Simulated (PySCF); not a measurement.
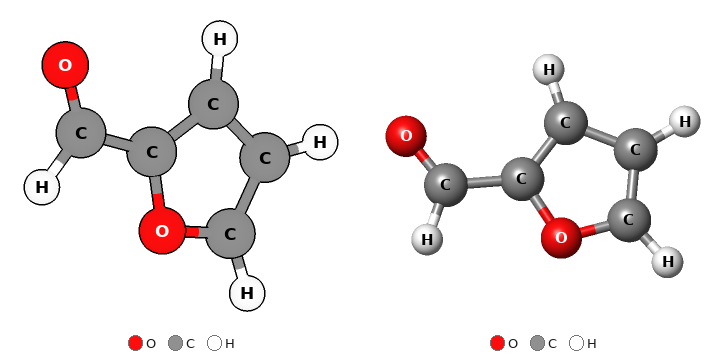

Both panels show the same species.

Computed geometry: PBE0-D3(BJ)/def2-SVP optimisation. No frequency run is at hand to confirm it as a minimum.

### What is the molecular formula?

C5H4O2, 11 atoms: 5 carbon, 4 hydrogen and 2 oxygen.

### How many bonds of each kind are drawn?

4 C–C, 4 C–H, 3 C–O.

### Give a SMILES string for it.

O=Cc1ccco1

Run time: the PBE0-D3(BJ)/def2-SVP geometry optimisation behind this (11 atoms in its input) took 34 s (wall time) on one thread (processor not recorded).
